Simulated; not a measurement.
A series of calculations on CH$_{3}$BClFO

**1. Relaxation**

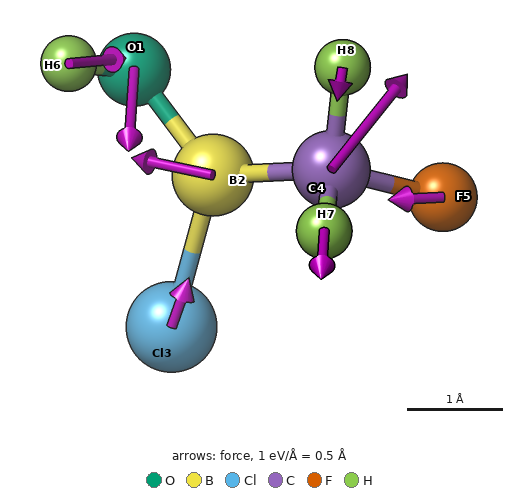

Starting geometry of CH3BClFO with the computed forces as purple arrows. The picture is a ball-and-stick view, seen at a tilt.

The run was meant to prepare an end point of a later path (torsion) calculation, from a guessed geometry; whether the relaxed structure still is that end point isn't judged here.

Level of theory: RKS LDA/def2-SVP.

Input
```yaml
crystal:
  periodic: [false, false, false]
  atoms:
    - { symbol: O, position_ang: [-0.3679, 1.05, 1.3426] }
    - { symbol: B, position_ang: [0.2422, 0.019, 0.5927] }
    - { symbol: Cl, position_ang: [1.6855, -0.8157, 1.307] }
    - { symbol: C, position_ang: [-0.2257, -0.413, -0.8331] }
    - { symbol: F, position_ang: [-0.6718, -1.7603, -0.8036] }
    - { symbol: H, position_ang: [0.045, 1.9371, 1.0375] }
    - { symbol: H, position_ang: [0.5242, -0.2869, -1.5853] }
    - { symbol: H, position_ang: [-1.1393, 0.2127, -1.1136] }
basis:
  gaussian: { orbitals: def2-SVP }
hamiltonian:
  xc: lda
relax:
  f_tol: 0.015
  max_steps: 40
```

Launched with:
```bash
dft run input.yaml --threads 1 --pin off --max-ram 2048MiB --backend cpu --events-out ev --progress --plain --runs-dir out
```

> What follows when this structure is relaxed?

It isn't relaxed: the largest force vector, on C4, is 3.10 eV/Å. The final displacements have little in common with the starting forces (cosine between the two patterns 0.25). The energy falls by 20.0 kcal/mol in 15 geometry steps. The largest force component goes from 2.8 to 0.006 eV/Å. The largest move after the best rigid fit is that of Cl3, 0.76 Å. Largest moves by element: Cl 0.76 Å, O 0.72 Å, H 0.63 Å, F 0.61 Å, B 0.13 Å, C 0.11 Å. Some distances before and after: B2–Cl3 1.814 → 1.745 Å, O1–B2 1.413 → 1.345 Å, C4–F5 1.420 → 1.360 Å, C4–H7 1.070 → 1.123 Å. Among the angles between lasting bonds that change: B2–O1–H6 107.4° → 114.1°, B2–C4–H7 113.5° → 108.8°, B2–C4–F5 109.7° → 114.3°. Among other motions, groups turn about O1–B2 by about 85°, B2–C4 by about 60°.

**2. Relaxation**

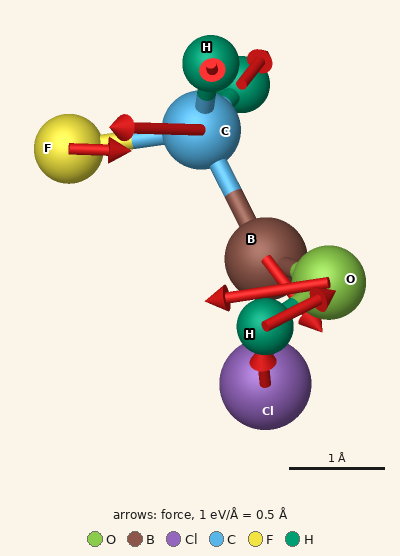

Starting geometry of CH3BClFO with the computed forces as red arrows. The picture is a ball-and-stick view, seen from a free direction.

The run was meant to prepare an end point of a later path (torsion) calculation, from a guessed geometry; whether the relaxed structure still is that end point isn't judged here.

Method: RKS LDA/def2-SVP. (no spin polarisation; force threshold 0.015 eV/Å; at most 40 steps)

Is this structure relaxed? If not, where do the atoms go?

Answer. It isn't relaxed: the largest force vector, on the C atom, is 2.92 eV/Å. The final displacements have little in common with the starting forces (cosine between the two patterns 0.21). The atom that moves furthest after the best rigid fit is an H atom (1.06 Å). By element the largest moves are H 1.06 Å, F 0.97 Å, Cl 0.94 Å, B 0.26 Å, O 0.23 Å, C 0.09 Å. Among the contacts that change: B–O 1.413 → 1.343 Å, C–F 1.420 → 1.362 Å, B–Cl 1.814 → 1.759 Å, C–H 1.070 → 1.121 Å. Among the angles between lasting bonds that change: B–O–H 107.4° → 112.9°, O–B–C 123.8° → 118.4°, B–C–H 113.5° → 108.4°. Among other motions, groups turn about B–O by about 85°, B–C by about 60°. After 14 accepted moves (17 points after the start) the energy has fallen by 92.6 kJ/mol. The largest force component goes from 2.2 to 0.014 eV/Å. The line search rejected the trial steps at points 5, 10, 14 of the run, counted from 0. Cost: 76 s on 1 thread of Arm Neoverse N1, with other jobs on the host, peak memory 0.17 GiB.

**3. Path**

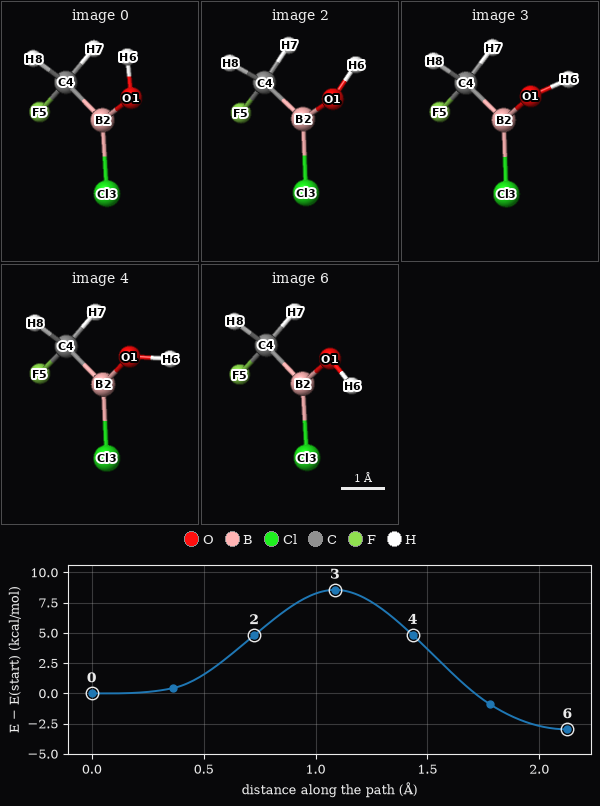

NEB run on CH3BClFO. Images are numbered from 0 (start) to 6 (end). A ball-and-stick model, seen from a free direction.

These are results of RKS LDA/def2-SVP, not measurements.

Input file:
```yaml
crystal:
  periodic: [false, false, false]
  atoms:
    - { symbol: O, position_ang: [0.296415, 1.241214, 1.15493] }
    - { symbol: B, position_ang: [0.342238, -0.009971, 0.663972] }
    - { symbol: Cl, position_ang: [1.109783, -1.231267, 1.646228] }
    - { symbol: C, position_ang: [-0.261228, -0.388925, -0.738473] }
    - { symbol: F, position_ang: [-0.124408, -1.700994, -1.070184] }
    - { symbol: H, position_ang: [-0.142723, 1.884343, 0.565635] }
    - { symbol: H, position_ang: [0.219264, 0.253266, -1.523991] }
    - { symbol: H, position_ang: [-1.347142, -0.104767, -0.753918] }
basis:
  gaussian: { orbitals: def2-SVP }
hamiltonian:
  xc: lda
neb:
  order_check: false
  images: 5
  f_tol: 0.05
  max_iterations: 60
  initial_path: idpp
  final_atoms:
    - { symbol: O, position_ang: [0.03696982, 1.43199753, 0.72455242] }
    - { symbol: B, position_ang: [0.22513815, 0.12410142, 0.48603062] }
    - { symbol: Cl, position_ang: [1.04267199, -0.89716276, 1.66204806] }
    - { symbol: C, position_ang: [-0.30273559, -0.47112052, -0.8612316] }
    - { symbol: F, position_ang: [-0.07236501, -1.80587667, -1.00824756] }
    - { symbol: H, position_ang: [0.39851751, 1.7178944, 1.58655551] }
    - { symbol: H, position_ang: [0.16400611, 0.09868252, -1.7063545] }
    - { symbol: H, position_ang: [-1.40000398, -0.25561693, -0.93915395] }
```

Run as
```bash
dft run input.yaml --threads 1 --pin off --max-ram 2048MiB --backend cpu --events-out ev --progress --plain --runs-dir out
```

Q: Read off the barrier and say what moves.

A: Forward barrier 8.6 kcal/mol, backward barrier 11.5 kcal/mol, with image 3 at the top; the reaction energy is −3.0 kcal/mol. The motion is a rotation about the O1–B2 bond by about 180°. No bond forms or breaks between the ends. Among the angles between lasting bonds that change up to the highest image: B2–O1–H6 114.1° → 124.4°, O1–B2–Cl3 117.4° → 120.2°. The band is converged. At the top, the vibrational analysis gives one imaginary mode (630i cm⁻¹), as a transition state must have.
